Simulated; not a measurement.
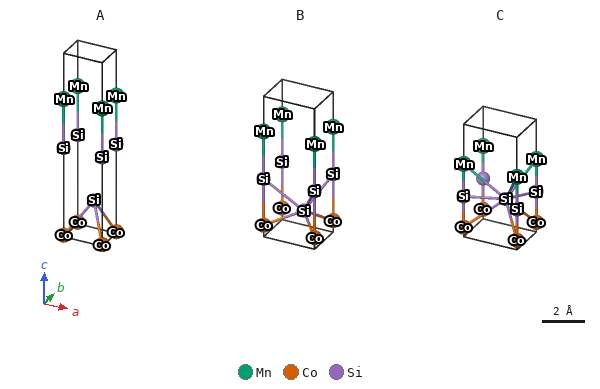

3 geometries from one relaxation of a crystal of MnCoSi2 (a generated structure, set up in P3m1) (coarse preliminary run), in shuffled order. Style: ball-and-stick. Shown: the cell of the calculation, slightly off an axis.

Method: DFT PBE, scalar-relativistic, plane waves, PAW. Set-up: plane-wave cutoff 420 eV; k-point mesh 6 × 6 × 4; occupations gaussian; smearing width 0.1 eV; collinear spin; cell and atoms relaxed; force threshold 0.04 eV/Å; at most 70 steps.

**Put them in the order of the run, from the start to the converged end.**

C, B, A. They are steps 0, 14, 34, at +3568 meV per atom, +248 meV per atom relative to the last. Over 30 accepted moves (34 points after the start) the energy falls by 3568 meV per atom. The largest force component goes from 25 to 0.0015 eV/Å. Pressure: 74.85 GPa at the start and 0.05 GPa at the end. At 4 points the geometry stayed and the basis and grid were re-selected for the new cell (energy shift of 55.2 meV per atom at most each time). The atom that moves furthest relative to the cell is a Si atom (1.37 Å along −c). By element the largest moves are Si 1.37 Å, Mn 0.93 Å, Co 0.69 Å. Cell: a = b 3.599 → 2.605 Å (−27.6 %), c 5.537 → 9.027 Å (+63.0 %). Volume −14.6 %. Near-neighbour distances that change, for instance: Co–Si 1.515 → 4.292 Å, Mn–Si 2.618 → 5.121 Å, Si–Si 3.599 → 2.605 Å, Mn–Mn 3.599 → 2.605 Å. Bonds break: Co–Si (1.52 → 4.29 Å), Si–Si (2.08 → 2.91 Å). Among the angles between lasting bonds that change: Co–Si–Co 88.5° → 67.3°, Si–Co–Si 88.5° → 67.3°, Mn–Co–Si 126.3° → 140.2°. The space group stays P3m1 (No. 156). The program noted that the starting moments weren't kept. The run may lie on a higher electronic state than the lowest, so the end point isn't shown to be the ground-state structure. The run took 9.5 min on 1 thread of Intel(R) Xeon(R) Processor @ 2.70GHz (shared host), peak memory 0.57 GiB.
